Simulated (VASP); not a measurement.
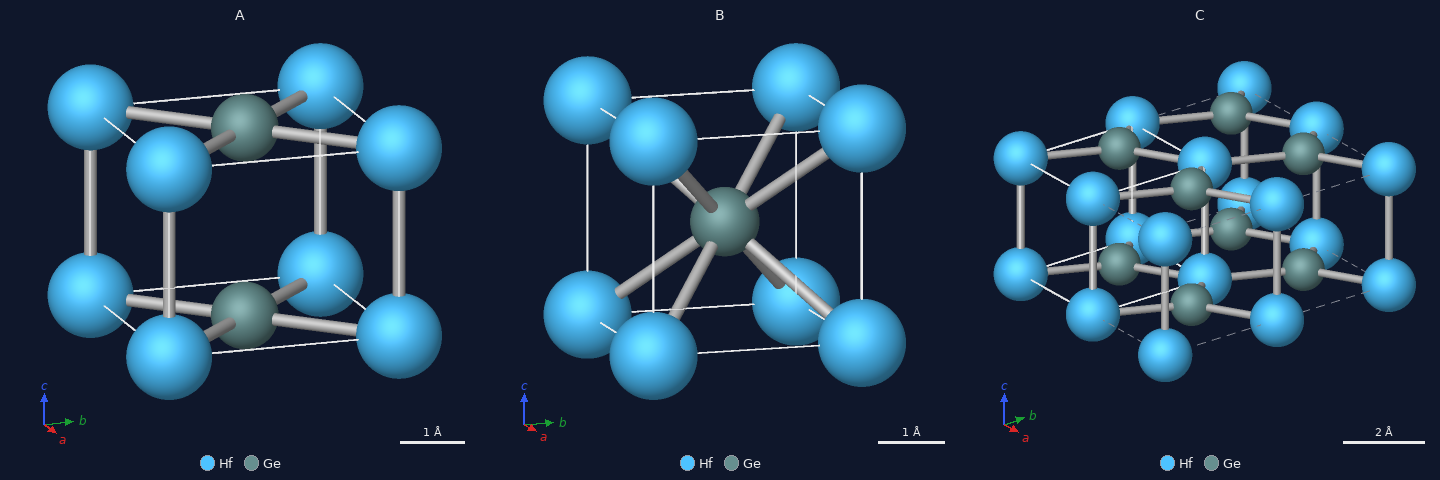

Three structures of HfGe, each relaxed (cell and atoms) at zero pressure; conventional cells in solid outline, small ones repeated, each panel with its own scale. Alike in all runs: VASP 6.6.1; functional PBE; VASP's PAW PBE potentials, release 64 (Hf_pv, Ge_d); cutoff 600 eV; occupations gaussian, width 0.05 eV; no spin polarisation; no spin-orbit coupling.

### Name the structure in each panel.

A: 2 atoms a cell on a primitive tetragonal lattice, P4/mmm; B: caesium chloride (CsCl, B2) type, Pm-3m; C: 2 atoms a cell on a primitive hexagonal lattice, P-6m2.

### Rank them by energy, lowest first.

B, then A (+312 meV/atom) and C (+815 meV/atom), static energies at zero smearing.

### Collect the results in a table.

| panel | space group | E − E(lowest) (meV/atom) | volume (Å³/atom) |
| --- | --- | --- | --- |
| B | Pm-3m | 0 | 18.7 |
| A | P4/mmm | 312 | 22.3 |
| C | P-6m2 | 815 | 27.3 |

The starts are database entries or structure types tried for this composition, and the most stable form need not be among them.

Caveat: spin-orbit coupling is left out, which matters for Hf, if less for volumes and forces than for levels.

Time and hardware: 3 timed runs behind this (PBE cell relaxation; inputs of 2 atoms) needed 1.9 to 5.6 min of wall time each, on one MPI rank of various AMD EPYC and Intel Xeon processors. Launch command: `mpirun -np 1 vasp_std > vasp.out`. The hosts were shared with other jobs.
